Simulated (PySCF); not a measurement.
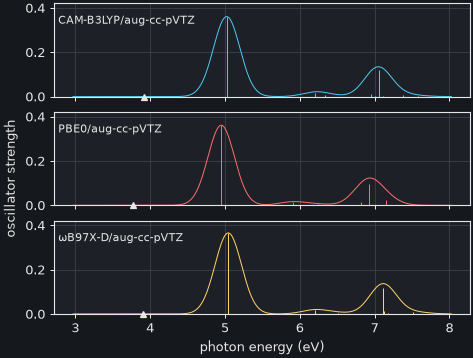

Vertical TDDFT spectra of C₅H₄O₂, SMILES O=Cc1ccco1 at one geometry and several levels (PySCF 2.14.0, at a PBE0-D3(BJ)/def2-TZVP geometry (no frequency check)); sticks with Gaussians of 1/e half-width 0.25 eV, the triangle marks S1, which has the same leading orbital pair at all these levels. Only the lowest states were computed, so the high end is incomplete. States within 0.01 eV of each other are merged, with their strengths summed. The highest state may be half of a pair whose partner wasn't computed.

**Order the levels by their S1 energy.**

From lowest to highest: PBE0/aug-cc-pVTZ 3.77 eV, ωB97X-D/aug-cc-pVTZ 3.91 eV, CAM-B3LYP/aug-cc-pVTZ 3.91 eV; a spread of 0.15 eV.

Caveats, for all or some of the runs: core orbitals are frozen in the response; one conformer of a flexible molecule.

Wall time of the runs with 11 atoms in the input: TDDFT PBE0/aug-cc-pVTZ, 94 s; TDDFT CAM-B3LYP/aug-cc-pVTZ, 1.9 min; TDDFT wB97X-D/aug-cc-pVTZ, 6.9 min. They ran on 2 threads of AMD EPYC. This isn't a like-for-like benchmark. The hosts were shared with other jobs, which can slow a run.
